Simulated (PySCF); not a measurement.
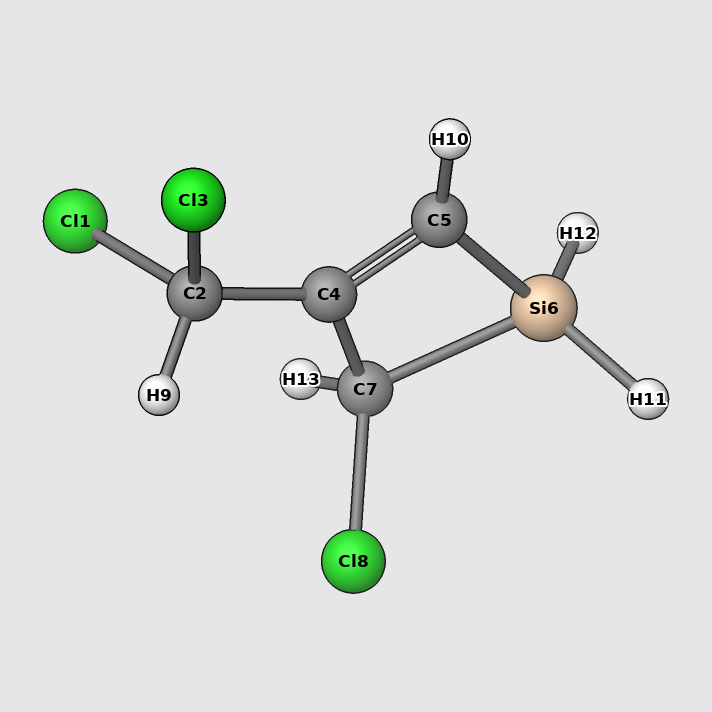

The computed structure is the end point of a GFN2-xTB optimisation. No frequency run is at hand to confirm it as a minimum. Method: B3LYP/pcJ-1 indirect spin-spin coupling, non-relativistic, gas phase (PySCF 2.14.0). Isotopes: 13C, 1H, 29Si.

Give the spin–spin coupling constants of these pairs, with the number of bonds between them: C5/Si6, Si6/H11, Si6/C7, Si6/H12, C4/Si6, Si6/H13, Si6/H10, C2/Si6.

```
    pair  bonds apart  J (Hz)
 C5, Si6            1   −53.1
Si6, H11            1  −257.7
 Si6, C7            1   −46.7
Si6, H12            1  −235.2
 C4, Si6            2     3.4
Si6, H13            2     2.1
Si6, H10            2    −9.7
 C2, Si6            3   −15.9
```

The geometry is semi-empirical. Around Si such bond lengths and angles can be off by a tenth of an ångström or more and by several degrees, and values that hang on the shape move with them.

Timing: the B3LYP/pcJ-1 indirect spin-spin coupling run behind this (13 atoms in its input) needed 94 s of wall time on one thread of Intel Xeon Platinum 8259CL, with a peak memory of 1.2 GiB. The host was shared with other jobs, which can slow a run.
